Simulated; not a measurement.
**Abstraction of Cl: Ga(CH3)Cl2 + InHCl → Ga(CH3)Cl + InHCl2**

Species: Ga(CH3)Cl2, singlet; InHCl `[Cl][InH]`, doublet; Ga(CH3)Cl, doublet; InHCl2 `[Cl][InH][Cl]`, singlet. A radical takes Cl: the energy is the difference in strength between the Ga–Cl bond broken and the In–Cl bond made.

Shapes, held fixed at every level: PBE0-D4/def2-TZVP. Programs: an electronic-structure code. Electronic energies: no zero-point or thermal term.

```tsv
level	kind	ΔE (kJ/mol)	less CCSD(T)/def2-TZVPP
MP2/def2-TZVPP	perturbation theory	+55.1	+0.9
r2SCAN-D4/def2-TZVPP	meta-GGA	+52.7	-1.5
B3LYP-D4/def2-TZVPP	global hybrid	+52.8	-1.4
PBE0-D4/def2-TZVPP	global hybrid	+51.6	-2.6
wB97M-V/def2-TZVPP	range-separated hybrid	+46.2	-8.0
wB97X-V/def2-TZVPP	range-separated hybrid	+48.5	-5.7
CCSD/def2-SVP	coupled cluster or CI	+59.5	+5.3
CCSD(T)/def2-TZVPP	coupled cluster or CI	+54.2	0.0
```

The highest level, CCSD(T)/def2-TZVPP, gives ΔE = +54.2 kJ/mol; the levels span +46.2 to +59.5. The column of differences is taken from that level and isn't an error. No measured value is set beside it here. Open shells run unrestricted. For atoms past krypton def2 sets carry core potentials with scalar relativity. Relativity is left out for Ga. Outer-core shells of Ga, In are correlated, in sets that cover them unevenly.

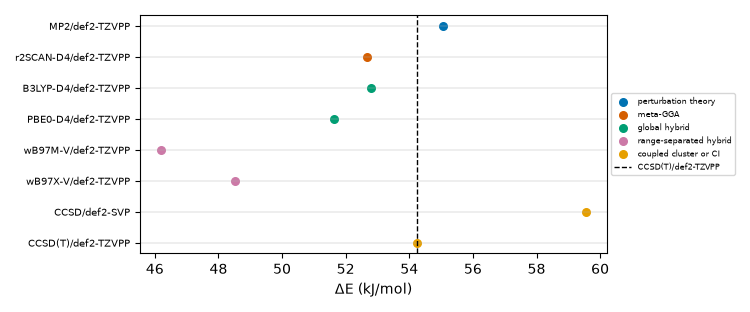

The values of the table, level by level.

Timing: 31 timed runs behind this (inputs of 3 to 7 atoms) took 0.85 s to 1.8 min of wall time each (median 4.6 s), on 2 to 4 threads of Arm Neoverse V1 (where recorded). Of these: CCSD(T)/def2-SVP single point (4 runs), 0.85 to 6.5 s each; CCSD(T)/def2-TZVPP single point (4 runs), 8.5 s to 1.8 min each. This isn't a like-for-like benchmark. Some hosts were shared, and the program was a development build.
